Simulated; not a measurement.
# What CdTe (model cell, started as CsCl type) distorts into

Which phase does CdTe (model cell, started as CsCl type) fall into along its unstable mode, and how much energy does it gain?

Method: DFT PBEsol, scalar-relativistic, plane waves, PAW; PAW set soft_1.

The structure was built from a prototype and need not be the compound's stable phase.

### 1. Set-up

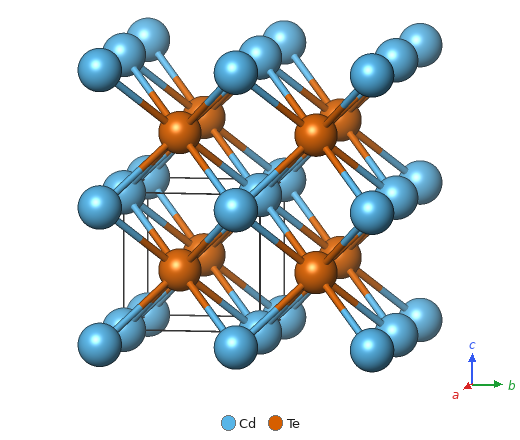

The cell as given, slightly off an axis (cadmium blue, tellurium orange). 2×2×2 cells are drawn. Some periodic images of atoms are drawn too.

As a file:

```cif
data_structure
_symmetry_space_group_name_H-M 'P 1'
_symmetry_Int_Tables_number 1
_cell_length_a 3.6994
_cell_length_b 3.6994
_cell_length_c 3.6994
_cell_angle_alpha 90.000
_cell_angle_beta 90.000
_cell_angle_gamma 90.000
_cell_volume 50.63
loop_
_atom_site_label
_atom_site_type_symbol
_atom_site_fract_x
_atom_site_fract_y
_atom_site_fract_z
_atom_site_occupancy
Cd1 Cd 0.00000 0.00000 0.00000 1
Te2 Te 0.50000 0.50000 0.50000 1
```

### 2. Phonons on a q mesh

The cell comes from relaxations at this level that are not shown. Stability and thermal properties need the whole zone. Linear response on a 4×4×4 q mesh gives force constants as far as a supercell of that size would.

Input file input.yaml:

```yaml
crystal:
  lattice:
    - [3.6994017959, 0.0, 0.0]
    - [0.0, 3.6994017959, 0.0]
    - [0.0, 0.0, 3.6994017959]
  atoms:
    - { symbol: Cd, position: [0.0, 0.0, 0.0] }
    - { symbol: Te, position: [0.5, 0.5, 0.5] }
kpoints:
  mp_grid: { grid: [12, 12, 12] }
hamiltonian:
  xc: pbesol
  pseudopotentials: { kind: paw, paw: { folder: soft_1 }, xc_functional: pbe }
scf:
  occupations: { method: methfessel_paxton, width: 0.2 }
output:
  eigenvalues: true
phonons:
  method: dfpt
  qmesh: [4, 4, 4]
  temperatures: { t_max: 1000, t_step: 50 }
  qpath:
    path:
      - [[0.0, 0.0, 0.0], [0.0, 0.5, 0.0], [0.5, 0.5, 0.0], [0.0, 0.0, 0.0], [0.5, 0.5, 0.5], [0.0, 0.5, 0.0]]
      - [[0.5, 0.5, 0.5], [0.5, 0.5, 0.0]]
    npoints: 10
```

On the command line:

```
$ dft run input.yaml --threads 4 --pin off --max-ram 10240MiB --backend cpu --events-out ev --progress --plain --runs-dir out
```

Numbers of over 12 decimals in the logs are rounded to 6 here.

Output:

```text
Engine: dft, aarch64-unknown-linux-gnu
Pseudopotentials: kind: paw
Pseudopotential: Cd, paw, valence charge 20, recommended cutoff 420 eV (normal), soft_1/Cd.paw
Pseudopotential: Te, paw, valence charge 16, recommended cutoff 420 eV (normal), soft_1/Te.paw
Functional definition: PBEsol
  exchange = pbesol_x
  correlation = pbesol_c
Crystal: 2 atoms, lattice volume = 50.628 Å³
Basis set: ecut = 420 eV, 1021 PW (Γ), exchange–correlation on 50×50×50 points (8 copies of the dense FFT grid, shifted against one another)
Bands: 22, of which v1, the nominal top of the filled ones, is band 18 counted from 1 (17 counted from 0)
Symmetry: 48 space group operations
k-points: 84 of 1728
Non-local potential: Cd, projectors of the file, l = 0: 3, l = 1: 2, l = 2: 2, l = 3: 1
Non-local potential: Te, projectors of the file, l = 0: 2, l = 1: 2, l = 2: 2, l = 3: 1
PAW form: soft (Blöchl's): semilocal exchange-correlation on the pseudo side does not see the compensation charge
PAW frozen core: Cd, regenerated for the run's functional, and the local potential with it (the file was generated under x = pbe(κ = 0.804, μ = 0.219515), c = pbe(β = 0.066725))
PAW frozen core: Te, regenerated for the run's functional, and the local potential with it (the file was generated under x = pbe(κ = 0.804, μ = 0.219515), c = pbe(β = 0.066725))
PAW one-centre angular grid: Cd, 590 points (default); XC on 64 Gauss nodes
PAW one-centre angular grid: Te, 590 points (default); XC on 64 Gauss nodes
Initial density: superposition of atomic densities (chi_scale 0.1, normalization cell, long waves kept (reshape's long-wave potential 0.00 eV rms))
Initial wavefunctions: pseudopotential atomic-orbital guess
Functional: x = pbesol(κ = 0.804, μ = 0.123457), c = pbesol(β = 0.046)
SCF iter   1: F=—  HF=-15085.688534 eV  |F-HF|=—  |Δ(HF+E_count)|=         —  Δρ=2.34e-2  dr2=3.34e-1  ethr=3.10e-3  ⟨swp⟩=8.5  Hψ=19836  notcnv=0  defer=22
automatic band count: the SCF goes on with 26 bands, as 22 were too few: the levels above may hold too much charge
preconditioner: auto → Kerker (q_TF=auto, 2.578 Å⁻¹)  [metal: Δε(μ)=0.031 eV  Ē_g=14.751 eV  σ=0.200 eV  W_gap=0.13  n_scr=18 (ndim 8)  ℏωp=22.1 eV  f_vac=0.000  D(μ)=1.03/eV (n_scr^D=6)]
SCF iter   2: F=—  HF=-15085.594441 eV  |F-HF|=—  |Δ(HF+E_count)|=   9.41e-2  S|Δr|=    0.00e0  Δρ=1.08e-2  dr2=8.25e-2  ethr=9.27e-4  ⟨swp⟩=3.0  Hψ=4367  notcnv=0  defer=184
SCF iter   3: F=—  HF=-15085.571175 eV  |F-HF|=—  |Δ(HF+E_count)|=   2.33e-2  S|Δr|=    0.00e0  Δρ=3.47e-3  dr2=6.70e-3  ethr=2.29e-4  ⟨swp⟩=2.1  Hψ=2369  notcnv=0  defer=184
SCF iter   4: F=—  HF=-15085.569606 eV  |F-HF|=—  |Δ(HF+E_count)|=   1.57e-3  S|Δr|=    0.00e0  Δρ=7.73e-4  dr2=5.55e-4  ethr=1.86e-5  ⟨swp⟩=2.0  Hψ=2790  notcnv=0  defer=187
SCF iter   5: F=—  HF=-15085.569495 eV  |F-HF|=—  |Δ(HF+E_count)|=   1.11e-4  S|Δr|=    0.00e0  Δρ=3.27e-4  dr2=6.58e-5  ethr=1.54e-6  ⟨swp⟩=2.3  Hψ=3178  notcnv=0  defer=186
SCF iter   6: F=—  HF=-15085.569476 eV  |F-HF|=—  |Δ(HF+E_count)|=   1.85e-5  S|Δr|=    0.00e0  Δρ=6.95e-5  dr2=2.19e-6  ethr=1.83e-7  ⟨swp⟩=2.5  Hψ=3371  notcnv=0  defer=186
SCF iter   7: F=—  HF=-15085.569498 eV  |F-HF|=—  |Δ(HF+E_count)|=   2.11e-5  S|Δr|=    0.00e0  Δρ=1.51e-5  dr2=9.17e-8  ethr=6.09e-9  ⟨swp⟩=2.0  Hψ=2412  notcnv=0  defer=186
SCF iter   8: F=—  HF=-15085.569498 eV  |F-HF|=—  |Δ(HF+E_count)|=   2.73e-8  S|Δr|=    0.00e0  Δρ=2.38e-6  dr2=2.39e-9  ethr=2.55e-10  ⟨swp⟩=1.5  Hψ=2144  notcnv=0  defer=186
SCF iter   9: F=—  HF=-15085.569498 eV  |F-HF|=—  |Δ(HF+E_count)|=  6.24e-10  S|Δr|=    0.00e0  Δρ=3.59e-7  dr2=3.68e-11  ethr=6.64e-12  ⟨swp⟩=2.0  Hψ=3211  notcnv=0  defer=186
SCF iter  10: F=-15085.569498 eV  HF=-15085.569498 eV  |F-HF|=5.46e-12  |Δ(HF+E_count)|=  1.64e-11  S|Δr|=    0.00e0  Δρ=6.70e-8  dr2=1.81e-12  ethr=1.00e-12  ⟨swp⟩=14.2  Hψ=13273  notcnv=0
SCF 1 converged in 10 iterations: F = -15085.569498 eV  dr2 = 1.81e-12
  greatest PAW one-centre occupation: 1.000 electrons in one spin orbital (limit 2), on the Cd atom at site 0 (counted from 0), in its partial waves of l = 0
Initial density: read from a saved state, or passed on in memory by an earlier SCF of this step, an earlier step, the calling program or the single point that the run made first
iter 1 solved again at ethr=2.31e-8 eV; its pass at ethr=3.10e-3 eV (dr2=8.30e-6 eV) is discarded
SCF iter   1: F=—  HF=-15085.569497 eV  |F-HF|=—  |Δ(HF+E_count)|=         —  Δρ=6.76e-7  dr2=2.42e-10  ethr=2.31e-8  ⟨swp⟩=4.2  Hψ=14654  notcnv=0
eigensolver tolerance schedule: the retry pair's looser diagonalisation over-reported the residual by 34295.38 of it (diagonalisation noise at 0.34 of the residual, at the tolerance the schedule requests for it); recorded, not acted on — ethr = c·dr2/N_el stays at c = 1.0e-1
preconditioner: auto → Kerker (q_TF=auto, 2.578 Å⁻¹)  [metal: Δε(μ)=0.033 eV  Ē_g=11.157 eV  σ=0.200 eV  W_gap=0.14  n_scr=18 (ndim 8)  ℏωp=22.1 eV  f_vac=0.000  D(μ)=1.44/eV (n_scr^D=6)]
SCF iter   2: F=—  HF=-15085.569498 eV  |F-HF|=—  |Δ(HF+E_count)|=   3.53e-7  S|Δr|=    0.00e0  Δρ=2.94e-7  dr2=4.31e-11  ethr=1.00e-12  ⟨swp⟩=3.4  Hψ=4342  notcnv=0
SCF iter   3: F=—  HF=-15085.569498 eV  |F-HF|=—  |Δ(HF+E_count)|=  1.46e-11  S|Δr|=    0.00e0  Δρ=1.84e-7  dr2=1.78e-11  ethr=1.00e-12  ⟨swp⟩=6.0  Hψ=6051  notcnv=0
SCF iter   4: F=-15085.569498 eV  HF=-15085.569498 eV  |F-HF|=1.82e-12  |Δ(HF+E_count)|=  1.82e-12  S|Δr|=    0.00e0  Δρ=1.13e-7  dr2=6.86e-12  ethr=1.00e-12  ⟨swp⟩=2.3  Hψ=3730  notcnv=0
SCF 2 converged in 4 iterations: F = -15085.569498 eV  dr2 = 6.86e-12
phonons: the bands overlap, so this run is a metal and interpolates without the dipole-dipole term. If the crystal is really an insulator or semiconductor, its LO-TO splitting is missing
NSCF: frozen V_eff on 84 k-points
WARN: eigensolver did not converge (k=6): 1 band(s) unlocked after 20 sweeps at ethr=1.96e-12 eV (storage-precision floor; scheduled 1.00e-12 eV) (lowest unlocked band 25, counted from 0; max residual 1.43e-5 eV among the unlocked bands, 1.43e-5 eV over every band; other slots of this pass that fall short are told together in one closing line; warning suppressed until the next SCF loop or pass starts)
WARN: eigensolver did not converge in 8 slots of this pass, the one above among them; of largest residual over every band (k=82): 1 band(s) unlocked (lowest unlocked band 25, counted from 0; max residual 3.43e-4 eV among the unlocked bands, 3.43e-4 eV over every band); of lowest unlocked band (k=6): band 25
NSCF: frozen V_eff on 196 k-points
DFPT response loops at q = (0, 0, 0) (fractional): preconditioner auto → Kerker (q_TF=auto, 2.578 Å⁻¹) (partly filled bands, converged f_vac=0.000); β = 1.00, the filter's whole step (`scf.mixing.beta` (0.50) is not read by the response loops under this deck's `scf.mixing.preconditioner`; to damp them name `kerker` or `kerker_dos`, under which they read `scf.mixing.beta`, and type it under 1.00, their step now; both keys bind the ground state too); Broyden in place of MSR1
NSCF: frozen V_eff on 1176 k-points
DFPT response loops at q = (0, 0, 0.25) (fractional): mixed as the last ones told, above
NSCF: frozen V_eff on 686 k-points
DFPT response loops at q = (0, 0, -0.5) (fractional): mixed as the last ones told, above
NSCF: frozen V_eff on 2016 k-points
DFPT response loops at q = (0, 0.25, 0.25) (fractional): mixed as the last ones told, above
NSCF: frozen V_eff on 1176 k-points
DFPT response loops at q = (0, 0.25, -0.5) (fractional): mixed as the last ones told, above
NSCF: frozen V_eff on 686 k-points
DFPT response loops at q = (0, -0.5, -0.5) (fractional): mixed as the last ones told, above
NSCF: frozen V_eff on 1872 k-points
DFPT response loops at q = (0.25, 0.25, 0.25) (fractional): mixed as the last ones told, above
NSCF: frozen V_eff on 2016 k-points
DFPT response loops at q = (0.25, 0.25, -0.5) (fractional): mixed as the last ones told, above
NSCF: frozen V_eff on 1176 k-points
DFPT response loops at q = (0.25, -0.5, -0.5) (fractional): mixed as the last ones told, above
NSCF: frozen V_eff on 392 k-points
DFPT response loops at q = (-0.5, -0.5, -0.5) (fractional): mixed as the last ones told, above
SCF converged after 10 iterations
Stability not checked: this state was not tested for a lower state beside it, because cold or Methfessel-Paxton smearing, or corrected tetrahedra, fill the levels in a way that the test cannot read (fill_not_monotonic; see scf.lower_state_search)
Free energy (F): -15085.569498 eV
Harris-Foulkes:  -15085.569498 eV  (|F-HF|=5.46e-12)
Internal energy: -15085.567724 eV  (E = F + TS)
E sigma→0 (E₀):  -15085.569054 eV
Entropy (-TS):   -0.001774 eV (-0.887 meV/atom)
Fermi energy:    12.157827 eV
--- Per-component energies (eV) ---
  E_band       = -638.242889
  E_kinetic    = 613.956332
  E_local      = -4545.951202  (includes V_loc(G=0)·N_el)
  E_nonlocal   = 190.179009
  E_hartree    = 2176.416214
  E_xc         = -277.601968
  E_vxc        = -298.289130  (∫ρ·V_xc dr)
  E_paw        = -8621.989253  (= ΣΔE_a)
  E_vpaw       = -950.970736  (= ΣTr[D̂ρ^β])
  E_aug_tail   = 0.000419  (compensation charges beyond the density's cutoff)
  E_ewald      = -4621.294047
  E_core_change = 0.716772  (= ΣΔE_core)
  E_smearing   = -0.001774  (= −TS)
  E_closure    = 0.000000  (closes the sum)
  Σ components = -15085.569498   (vs F -15085.569498, Δ=0.00e0)
--- Band table (eV; the first three rows and the last of 84) ---
  k-point 0: bands = [... 14 lower, 3.9090, 11.0948, 11.0948, 11.0948, 11.1841, 17.0352, 17.0352, 22.0455, ... 4 higher]
  k-point 1: bands = [... 14 lower, 3.9096, 9.9893, 11.1729, 11.1729, 12.0850, 17.0747, 17.4207, 21.6057, ... 4 higher]
  k-point 2: bands = [... 14 lower, 3.9114, 8.7865, 11.3975, 11.3975, 12.7887, 17.1909, 18.3375, 20.6538, ... 4 higher]
  k-point 83: bands = [... 14 lower, 4.0694, 9.8101, 9.8101, 9.8101, 12.6458, 12.8774, 12.8774, 12.8774, ... 4 higher]
--- Phonons (Γ-DFPT): 2 representative perturbations + reference (Σ response iterations 7) ---
  ASR residual: 5.989e-5 → 0.000e0 eV/Å²; symmetrization residual: 3.327e-5 eV/Å²
  ASR residual per site (eV/Å²): 3.71e-5 5.99e-5
  Γ frequencies (cm⁻¹): 0.00 0.00 0.00 64.48 64.48 64.48
--- Phonons (arbitrary-q DFPT): 10 irreducible q on the 4×4×4 mesh ---
  q = [0.0000, 0.0000, 0.0000] (star 1, of the zone-centre solve; hermiticity 7.28e-5, symmetrization 1.88e-10): -0.00 -0.00 0.00 64.48 64.48 64.48
  q = [0.0000, 0.0000, 0.2500] (star 6, 4 solved perturbations in 1848 linear systems a pass and spin channel, the states on 588 of 1728 k-point pairs; hermiticity 1.82e-6, symmetrization 2.20e-11): -25.96 -25.96 50.51 50.51 56.50 66.11
  q = [0.0000, 0.0000, -0.5000] (star 3, 4 solved perturbations in 1078 linear systems a pass and spin channel, the states on 343 of 1728 k-point pairs; hermiticity 3.76e-13, symmetrization 8.95e-12): -72.46 -72.46 48.10 48.10 74.69 85.69
  q = [0.0000, 0.2500, 0.2500] (star 12, 4 solved perturbations in 3108 linear systems a pass and spin channel, the states on 1008 of 1728 k-point pairs; hermiticity 1.51e-5, symmetrization 2.98e-12): -42.77 18.83 27.14 45.26 72.54 81.76
  q = [0.0000, 0.2500, -0.5000] (star 12, 6 solved perturbations on 588 of 1728 k-point pairs; hermiticity 2.94e-5, symmetrization 2.04e-13): -91.31 16.61 42.09 43.76 80.05 92.81
  q = [0.0000, -0.5000, -0.5000] (star 3, 4 solved perturbations in 1078 linear systems a pass and spin channel, the states on 343 of 1728 k-point pairs; hermiticity 1.96e-5, symmetrization 4.81e-13): -127.02 33.13 37.94 37.94 101.30 101.30
  q = [0.2500, 0.2500, 0.2500] (star 8, 2 solved perturbations on 936 of 1728 k-point pairs; hermiticity 1.63e-5, symmetrization 4.74e-12): -46.69 30.83 30.83 68.96 68.96 70.29
  q = [0.2500, 0.2500, -0.5000] (star 12, 4 solved perturbations in 3108 linear systems a pass and spin channel, the states on 1008 of 1728 k-point pairs; hermiticity 4.49e-5, symmetrization 7.88e-12): -46.51 24.52 32.07 61.63 74.18 87.66
  q = [0.2500, -0.5000, -0.5000] (star 6, 4 solved perturbations in 1848 linear systems a pass and spin channel, the states on 588 of 1728 k-point pairs; hermiticity 3.79e-5, symmetrization 3.50e-13): -57.20 52.22 52.22 55.27 96.43 96.43
  q = [-0.5000, -0.5000, -0.5000] (star 1, 2 solved perturbations on 196 of 1728 k-point pairs; hermiticity 8.45e-13, symmetrization 1.52e-11): 72.00 72.00 72.00 87.82 87.82 87.82
  sum rule: each row above includes the acoustic sum rule's correction from the zone centre's row sums; it moved no ω² by more than (0.36 cm⁻¹)²
  mesh force constants: q→R imaginary residual 4.76e-18; ASR residual 5.989e-5 → 0.000e0 eV/Å²; symmetrization residual 1.554e-15 eV/Å²
  interpolated dispersion: 62 rows × 6 modes
  density of states and harmonic sums: on the 20×20×20 q-mesh, interpolated from the force constants of a 4×4×4 supercell (no non-analytic term)
  largest difference from the sums on the solved wave vectors: F 1.68e-2 eV, S 1.94e-5 and C_V 4.51e-6 eV/K
  zero-point energy: 0.017293 eV/cell   skipped modes (ω ≤ 0): 326, of them read as no rigid motion or as one in doubt: 323 (1.186e0 modes/cell left out, lowest -127.02 cm⁻¹)   left out of the sums: 1.98e-1 of the cell's modes: C_V's classical limit lies that fraction below 3 k_B per atom; for a crystal, a wire or a layer, F and S can be off by more, and a phonons.interpolated_qmesh denser along its periods is the remedy for the sampling
```

The job ended after 8.9 min (4 threads of Arm Neoverse V1, shared host; peak memory 2.8 GiB; 35 min of CPU time).

This step gave:

```
volume per atom                                         : 25.31 Å³
gap on the k-mesh                                       : 0 eV
sum-rule residual before enforcement                    : 5.99e-5 eV/Å²
lowest frequency on the path                            : -127.0 cm⁻¹
point group                                             : m-3m
highest frequency on the path or at a solved wavevector : 101.3 cm⁻¹
highest optical mode at the zone centre (no LO-TO term) : 64.48 cm⁻¹
lowest optical zone-centre mode                         : 64.48 cm⁻¹
lowest mode on the q mesh (acoustic modes at Γ apart)   : -127.0 cm⁻¹
```

Frequencies (cm⁻¹) solved at each irreducible wavevector; negative means imaginary. Frequencies by wavevector, by row:

| q in reciprocal lattice units | star | mode 1 | mode 2 | mode 3 | mode 4 | mode 5 | mode 6 |
| --- | --- | --- | --- | --- | --- | --- | --- |
| 0 0 0 | 1 | 0 | 0 | 0 | 64.5 | 64.5 | 64.5 |
| 0 0 0.25 | 6 | -26 | -26 | 50.5 | 50.5 | 56.5 | 66.1 |
| 0 0 -0.5 | 3 | -72.5 | -72.5 | 48.1 | 48.1 | 74.7 | 85.7 |
| 0 0.25 0.25 | 12 | -42.8 | 18.8 | 27.1 | 45.3 | 72.5 | 81.8 |
| 0 0.25 -0.5 | 12 | -91.3 | 16.6 | 42.1 | 43.8 | 80 | 92.8 |
| 0 -0.5 -0.5 | 3 | -127 | 33.1 | 37.9 | 37.9 | 101.3 | 101.3 |
| 0.25 0.25 0.25 | 8 | -46.7 | 30.8 | 30.8 | 69 | 69 | 70.3 |
| 0.25 0.25 -0.5 | 12 | -46.5 | 24.5 | 32.1 | 61.6 | 74.2 | 87.7 |
| 0.25 -0.5 -0.5 | 6 | -57.2 | 52.2 | 52.2 | 55.3 | 96.4 | 96.4 |
| -0.5 -0.5 -0.5 | 1 | 72 | 72 | 72 | 87.8 | 87.8 | 87.8 |

Interpolated from a 4×4×4 q mesh. Phonon branches along the path, in cm⁻¹:

| point | branch 1 | branch 2 | branch 3 | branch 4 | branch 5 | branch 6 |
| --- | --- | --- | --- | --- | --- | --- |
| Γ | 0 | 0 | 0 | 64 | 64 | 64 |
| X | -72 | -72 | 48 | 48 | 75 | 86 |
| M | -127 | 33 | 38 | 38 | 101 | 101 |
| Γ | 0 | 0 | 0 | 64 | 64 | 64 |
| R | 72 | 72 | 72 | 88 | 88 | 88 |
| X | -72 | -72 | 48 | 48 | 75 | 86 |
| jump to R | 72 | 72 | 72 | 88 | 88 | 88 |
| M | -127 | 33 | 38 | 38 | 101 | 101 |

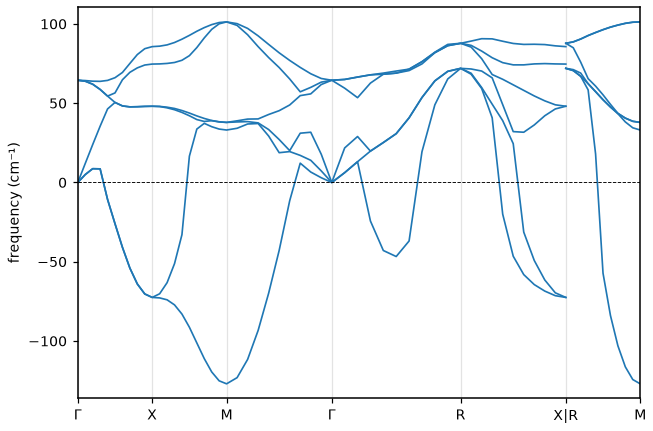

Phonon branches along the path.

Symmetry leaves 10 wavevectors to solve. The lowest mode among them, the acoustic zeros apart, lies at q = (0, -0.5, -0.5) and is imaginary, 127.0i cm⁻¹, so the energy falls along it.

### 3. The mode frozen in, largest atomic shift 0 Å

The mode followed lies at q = (0, -0.5, -0.5) with frequency 127.0i cm⁻¹, the softest among the wavevectors solved. At small amplitude the distorted cell has space group no. 129 by a symmetry search on the positions. The undistorted cell that holds it gives the zero of energy on the same k mesh.

System of this step: CdTe (model cell, started as CsCl type). It takes space group Pm-3m (No. 221, cubic). The conventional cell has a = 3.699 Å, b = 3.699 Å, c = 3.699 Å, α = 90.00°, β = 90.00°, γ = 90.00°. Cd has 8 Te at 3.20 Å nearest. Nearest to Te lie 8 Cd at 3.20 Å. Farther neighbours and most contacts between anions are not listed.

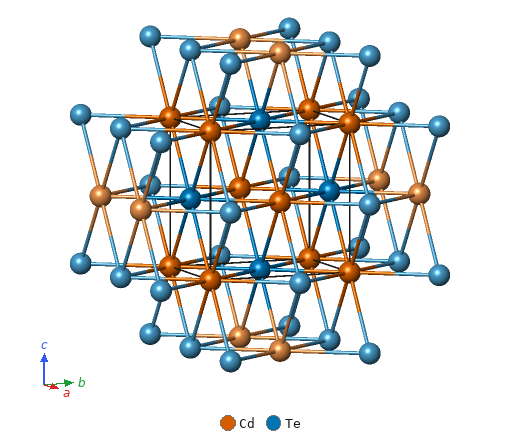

The cell of this step (cadmium orange, tellurium blue). Some periodic images of atoms are drawn too.

input.yaml, the sections that differ from step 2:

```yaml
crystal:
  lattice:
    - [-3.6994017959, 0.0, 0.0]
    - [0.0, -3.6994017959, -3.6994017959]
    - [0.0, -3.6994017959, 3.6994017959]
  atoms:
    - { symbol: Cd, position: [0.0, 0.5, 0.5] }
    - { symbol: Cd, position: [0.0, 1.0, 1.0] }
    - { symbol: Te, position: [0.5, 0.0, 0.5] }
    - { symbol: Te, position: [0.5, 0.5, 0.0] }
kpoints:
  mp_grid: { grid: [12, 8, 8] }
output:
  forces: true
  stress: true
  eigenvalues: true
# hamiltonian, scf: as in step 2
# phonons: removed
```

Output:

```text
[...]
Crystal: 4 atoms, lattice volume = 101.257 Å³
Basis set: ecut = 420 eV, 2013 PW (Γ), exchange–correlation on 50×72×72 points (8 copies of the dense FFT grid, shifted against one another)
Bands: 44, of which v1, the nominal top of the filled ones, is band 36 counted from 1 (35 counted from 0)
Symmetry: 32 space group operations
[...]
k-points: 105 of 768
[...]
k-point 0: bands = [... 32 lower, 10.0315, 11.0967, 11.0985, 11.0985, 11.1828, 12.9063, 17.0352, 17.0370, ... 4 higher]
  k-point 1: bands = [... 32 lower, 10.0696, 10.4973, 10.8733, 11.1842, 12.2940, 12.8796, 17.1826, 17.3713, ... 4 higher]
  k-point 2: bands = [... 32 lower, 9.1503, 10.3224, 11.4311, 11.6325, 12.7737, 13.4154, 17.3100, 17.6013, ... 4 higher]
  k-point 104: bands = [... 32 lower, 7.5552, 7.5552, 10.0303, 10.0303, 12.9093, 12.9093, 18.7979, 18.7980, ... 4 higher]
[key lines of the parts left out:]
SCF converged after 8 iterations
Free energy (F): -30171.131076 eV
Fermi energy:    12.160975 eV
P = ⅓ Tr σ = -0.0261 GPa (-0.261 kbar)
```

It took 6.3 s on 4 threads; peak memory 0.61 GiB.

This step gave:

```yaml
pressure: -0.02613 GPa
energy_from_the_undistorted_cell: 0 meV/atom
```

The run ends at a pressure of -0.03 GPa.

(Part 1 of 3 ends here.)

[Logs are printed without paths, hosts, clocks, repeated set-up lines and the standing remarks that a program may print on its own settings, such as how far it seeks lower states.]

[Hosts, paths, dates, database ids (printed as entryN), source tags and the programs' standing remarks are cut or masked in the printed files.]
